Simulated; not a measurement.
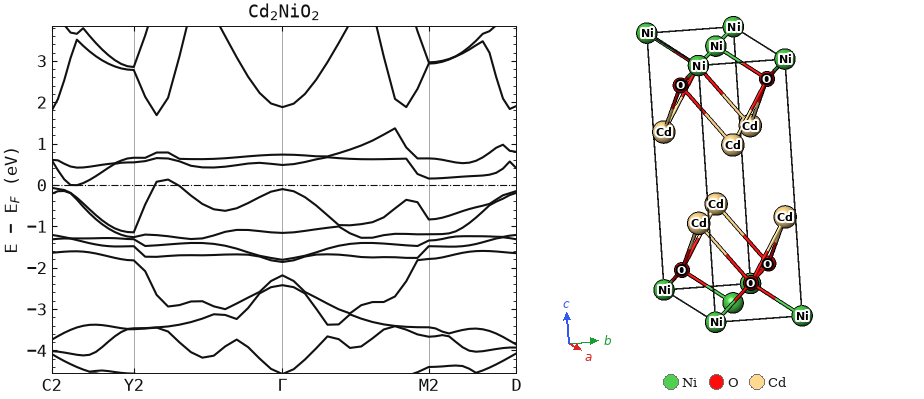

Band structure, beside the structure. Energies are counted from the Fermi level.

Calculation on Cd₂NiO₂, space group C2/m (No. 12), 5 atoms in the cell, a structure borrowed from another compound.

DFT with PBE, PAW plane waves, no spin polarisation, 10×10×3 k mesh.

Question: Does this material conduct, going by its bands?

Answer: A metal: bands cross the Fermi level along this path.

Question: Which levels at D lie nearest to the Fermi level?

Answer: At D the nearest levels lie 0.15 eV below and 0.40 eV above the Fermi level.

The run has no spin polarisation, so a magnetic state may lie lower. The structure was built from a prototype or by substitution, so it need not be a known phase. The atoms aren't at rest in this cell (largest force 0.9 eV/Å), so the relaxed material can differ.

Time and hardware: the run behind this (5 atoms in its input) took 43 s of wall time on one thread (processor not recorded). The program was a development build.
